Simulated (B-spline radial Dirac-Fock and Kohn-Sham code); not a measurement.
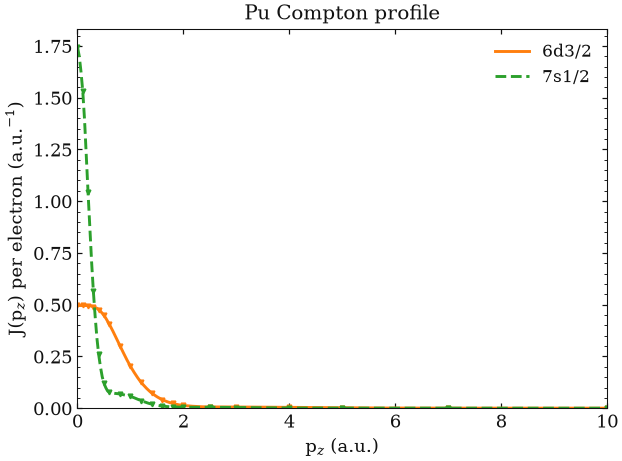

Compton profiles of the subshells 6d3/2 and 7s1/2, per electron. System: neutral plutonium, configuration [Rn] 5f4 6d2 7s2, which is not the ground configuration. Computed with a B-spline radial atomic code: the impulse approximation on Dirac–Fock orbitals (average of configuration). Open shells are averaged over j.

6d3/2: J(0) = 0.496, half width 0.91 a.u., ⟨p⟩ = 1.45 a.u.; 7s1/2: J(0) = 1.75, half width 0.24 a.u., ⟨p⟩ = 0.642 a.u. Of these the tallest at pz = 0 is 7s1/2.
